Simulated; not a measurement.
A series of calculations on SiH2OF

Part 1: Relaxation

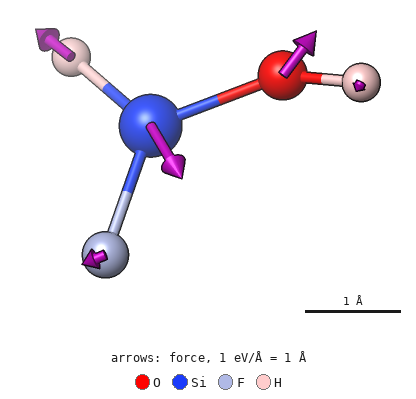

Starting geometry of SiH$_{2}$OF (charge +1) with the computed forces as purple arrows. Style: ball-and-stick. Shown at a tilt.

The run was meant to prepare an end point of a later path (torsion) calculation, from a guessed geometry; whether the relaxed structure still is that end point isn't judged here.

Level of theory: RKS r2SCANh-D4/def2-SVP.

Input
```yaml
crystal:
  periodic: [false, false, false]
  atoms:
    - { symbol: O, position_ang: [-0.78144, -0.70622, -0.10967] }
    - { symbol: Si, position_ang: [0.45406, 0.18806, 0.12224] }
    - { symbol: F, position_ang: [0.37405, 1.68341, -0.31858] }
    - { symbol: H, position_ang: [-1.68931, -0.83796, -0.41518] }
    - { symbol: H, position_ang: [1.64264, -0.32729, 0.7212] }
total_charge: 1
basis:
  gaussian: { orbitals: def2-SVP }
hamiltonian:
  xc: r2scanh
  dispersion: d4
relax:
  f_tol: 0.015
  max_steps: 40
```

Launched with:
```bash
dft run input.yaml --threads 1 --pin off --max-ram 2048MiB --backend cpu --events-out ev --progress --plain --runs-dir out
```

### Is this structure relaxed? If not, where do the atoms go?

It isn't relaxed: the largest force vector, on Si2, is 0.85 eV/Å. The final displacements follow the starting forces only in part (cosine between the two patterns 0.44). The largest move after the best rigid fit is that of O1, 0.098 Å. By element the largest moves are O 0.098 Å, H 0.093 Å, Si 0.025 Å, F 0.020 Å. Among the contacts that change: Si2–H5 1.427 → 1.455 Å, O1–Si2 1.543 → 1.563 Å. Among the angles between lasting bonds that change: Si2–O1–H4 151.5° → 136.7°, O1–Si2–F3 118.2° → 121.9°, O1–Si2–H5 121.4° → 119.1°. The energy falls by 1.01 kcal/mol in 6 geometry steps. Largest force component: 0.59 eV/Å at the start, 0.011 eV/Å at the end.

Part 2: Relaxation

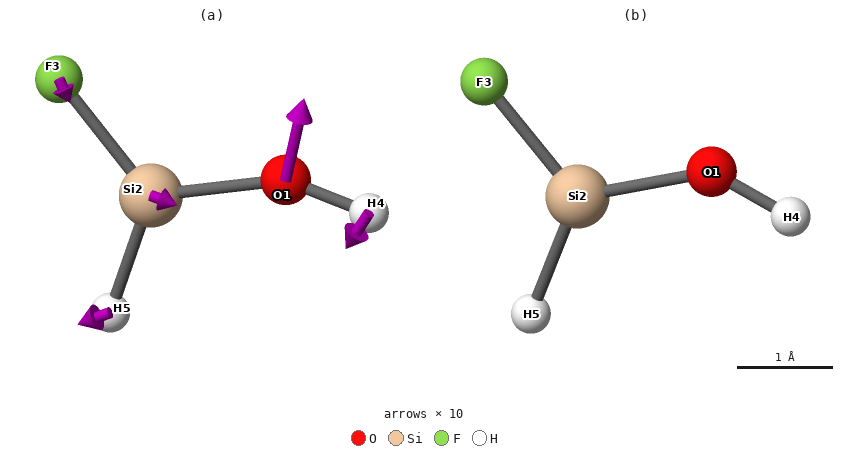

The structure of SiH₂OF (charge +1) before (left) and after (right) a relaxation, at one scale. The purple arrows give the displacements, 10 times their true length.

The picture is a ball-and-stick view, seen at a tilt.

The run was meant to prepare an end point of a later path (torsion) calculation, from a guessed geometry; whether the relaxed structure still is that end point isn't judged here.

All numbers below come from RKS r2SCANh-D4/def2-SVP.

Input
```yaml
crystal:
  periodic: [false, false, false]
  atoms:
    - { symbol: O, position_ang: [-0.78144, -0.70622, -0.10967] }
    - { symbol: Si, position_ang: [0.45406, 0.18806, 0.12224] }
    - { symbol: F, position_ang: [1.7137, -0.45345, 0.78448] }
    - { symbol: H, position_ang: [-1.68931, -0.83796, -0.41518] }
    - { symbol: H, position_ang: [0.45586, 1.56503, -0.25328] }
total_charge: 1
basis:
  gaussian: { orbitals: def2-SVP }
hamiltonian:
  xc: r2scanh
  dispersion: d4
relax:
  f_tol: 0.015
  max_steps: 40
```

Launched with:
```bash
dft run input.yaml --threads 1 --pin off --max-ram 2048MiB --backend cpu --events-out ev --progress --plain --runs-dir out
```

> Summarise the run.

The atom that moves furthest after the best rigid fit is O1 (0.097 Å). Largest moves by element: O 0.097 Å, H 0.052 Å, Si 0.031 Å, F 0.028 Å. Near-neighbour distances that change, for instance: Si2–H5 1.427 → 1.459 Å, O1–Si2 1.543 → 1.561 Å. Bond angles that change, for instance: Si2–O1–H4 151.5° → 139.0°, O1–Si2–H5 121.4° → 127.5°, F3–Si2–H5 120.5° → 117.2°. Over 6 geometry steps the energy falls by 0.037 eV. The largest force component goes from 0.7 to 0.0026 eV/Å. Cost: 16 s on 1 thread of Arm Neoverse V1, on a shared host, peak memory 0.14 GiB.

Part 3: Path

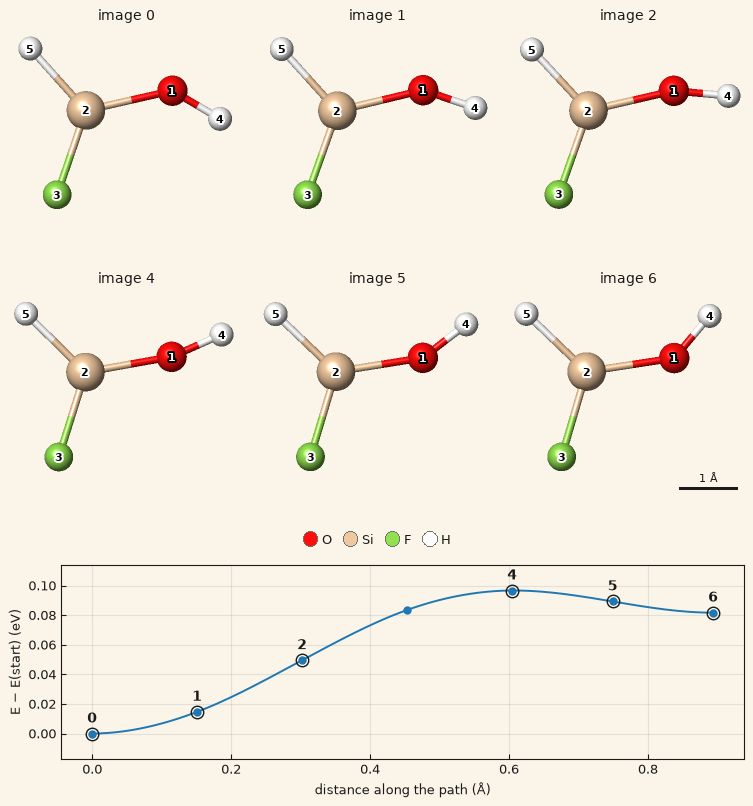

A search for the minimum-energy path of SiH$_{2}$OF (charge +1) by the nudged elastic band. Images are numbered from 0 (start) to 6 (end). Style: ball-and-stick. Shown face on.

All numbers below come from RKS r2SCANh-D4/def2-SVP. Set-up: 5 movable images; climbing image; force threshold 0.03 eV/Å; iteration limit 60; starting path by image-dependent pair potential.

> What happens along the path, and what is the barrier?

The motion is an in-plane inversion: the angle Si2–O1–H4 opens from 137° to 178° on the way and closes on the other side (139° at the end). No bond forms or breaks between the ends. Bond angles that change up to the highest image, for instance: Si2–O1–H4 136.7° → 166.2°, O1–Si2–H5 119.1° → 125.4°. Forward barrier 0.097 eV, backward barrier 0.015 eV, with image 4 at the top; the reaction energy is +0.082 eV. The band is converged.

Cost: 65 s on 1 thread of Arm Neoverse V1, on a shared host, peak memory 0.11 GiB.
